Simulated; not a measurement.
# Calculations on C₂H₆BBr

Part 1: Relaxation

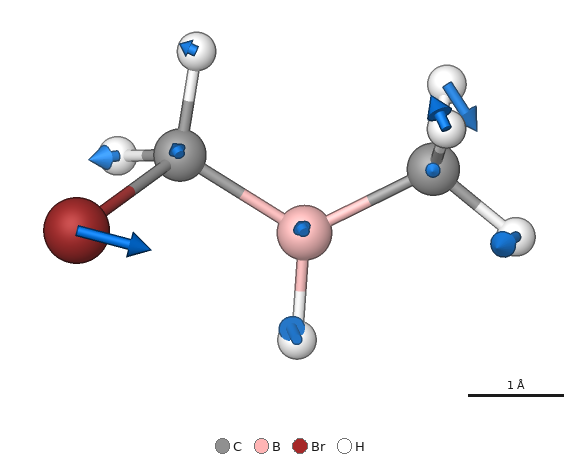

A relaxation of C₂H₆BBr. The starting structure is drawn; blue arrows show the displacements, at their true length. The two geometries are superimposed by the best rigid fit.

Style: ball-and-stick. Shown face on.

The run was meant to prepare an end point of a later path (hydrogen shift) calculation, from a guessed geometry; whether the relaxed structure still is that end point isn't judged here.

Method: RKS PBE-D4/def2-SVP. Settings: no spin polarisation; force threshold 0.02 eV/Å; at most 50 steps.

**Describe the change and its energy.**

The Br atom moves most after the best rigid fit: 0.82 Å. By element the largest moves are Br 0.82 Å, H 0.72 Å, B 0.20 Å, C 0.19 Å. Among the contacts that change: B–Br 2.960 → 2.451 Å, B–H 1.160 → 1.220 Å, B–C 1.522 → 1.571 Å, C–H 1.156 → 1.117 Å. Among the angles between lasting bonds that change: B–C–Br 110.6° → 85.7°, B–C–H 111.4° → 120.2°, B–C–H 112.2° → 105.9°. Among other motions, torsion angles change about B–C by about 45°. The energy falls by 0.368 eV in 13 accepted moves (15 points after the start). The largest force component goes from 2 to 0.007 eV/Å. The line search rejected the trial steps at points 10, 14 of the run, counted from 0. Cost: 23 s on 2 threads of Intel(R) Xeon(R) Platinum 8488C (Sapphire Rapids) (shared host), peak memory 0.16 GiB.

Part 2: Relaxation

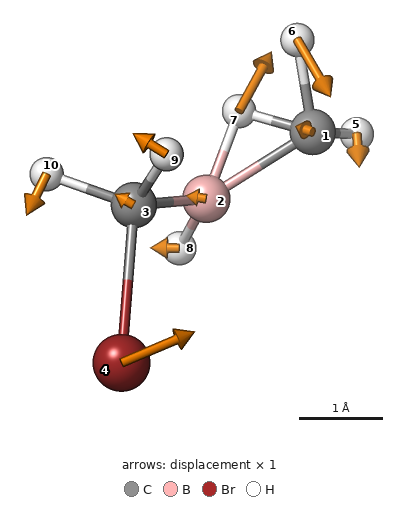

This is a relaxation of C2H6BBr. The starting structure is drawn; orange arrows show the displacements, at their true length. The two geometries are superimposed by the best rigid fit.

Style: ball-and-stick. Shown from a free direction.

The run was meant to prepare an end point of a later path (hydrogen shift) calculation, from a guessed geometry; whether the relaxed structure still is that end point isn't judged here.

Computed with an electronic-structure code, RKS PBE-D4/def2-SVP. Settings: no spin polarisation; force threshold 0.02 eV/Å; at most 50 steps.

> What happened in the run?

After 13 geometry steps the energy has fallen by 349.6 kJ/mol. Largest force component: 7.3 eV/Å at the start, 0.012 eV/Å at the end. The largest move after the best rigid fit is that of Br4, 0.99 Å. Largest moves by element: Br 0.99 Å, H 0.98 Å, C 0.28 Å, B 0.25 Å. Near-neighbour distances that change, for instance: B2–H7 1.170 → 2.161 Å, B2–Br4 2.960 → 2.449 Å, C1–H7 0.972 → 1.117 Å, B2–H8 1.160 → 1.220 Å. Bonds break, among them: B2–H7 (1.17 → 2.16 Å). Among the angles between lasting bonds that change: B2–C1–H7 50.2° → 105.8°, H6–C1–H7 70.3° → 107.0°, B2–C3–Br4 110.6° → 85.6°.

Part 3: Path

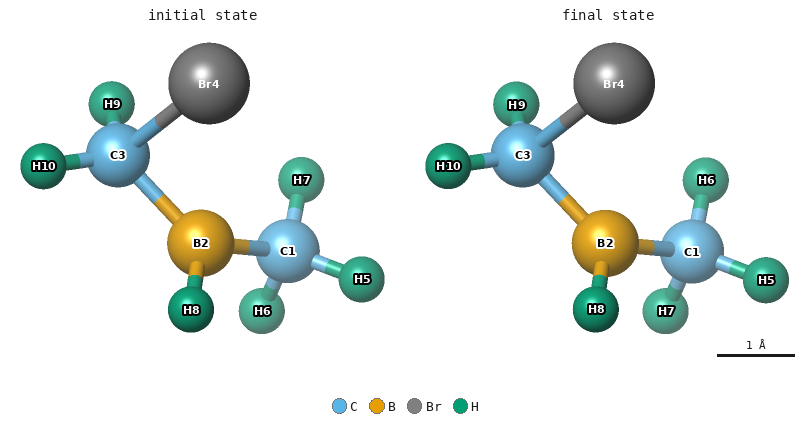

The two relaxed end points of a path for C2H6BBr. Style: ball-and-stick. Shown from a free direction.

Computed with RKS PBE-D4/def2-SVP.

Set-up: 7 movable images; climbing image; force threshold 0.03 eV/Å; iteration limit 60.

Start:
```xyz
10

C    -0.9839    0.4582   -0.8412
B    -0.1931   -0.5489    0.0688
C     0.9427   -0.0787    1.0531
Br    2.2102   -0.5745   -0.4123
H    -1.2460    0.0405   -1.8340
H    -1.9584    0.6353   -0.3258
H    -0.5020    1.4476   -0.9742
H    -0.4967   -1.7298    0.1014
H     1.0938    0.9994    1.2441
H     1.2166   -0.7004    1.9232
```

End:
```xyz
10

C    -0.9833    0.4573   -0.8413
B    -0.1935   -0.5498    0.0695
C     0.9419   -0.0781    1.0531
Br    2.2076   -0.5755   -0.4130
H    -1.2515    0.0390   -1.8321
H    -0.4974    1.4444   -0.9788
H    -1.9543    0.6413   -0.3214
H    -0.4952   -1.7312    0.1008
H     1.0928    1.0003    1.2429
H     1.2161   -0.6991    1.9234
```

Question: What barrier does the band find between them, and by what path?

Answer: The barrier is about 69.6 kcal/mol in both directions, with image 4 at the top; the ends have the same energy. No bond forms or breaks between the ends. Bond angles that change up to the highest image, for instance: B2–C1–H7 115.0° → 55.6°, H5–C1–H7 109.4° → 153.4°. The band converged in 22 iterations, with a climbing image at the top. At the top, the vibrational analysis gives one imaginary mode (1454i cm⁻¹), as a transition state must have.

Energies of the converged images:

```csv
image,path (Å),E (kcal/mol)
0,0.00,0.0
1,0.74,0.7
2,1.48,6.8
3,2.21,32.0
4,2.95,69.6
5,3.74,29.1
6,4.52,5.6
7,5.31,1.1
8,6.10,0.0
```

The geometry at the top of the path:

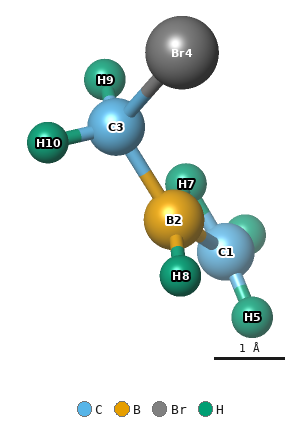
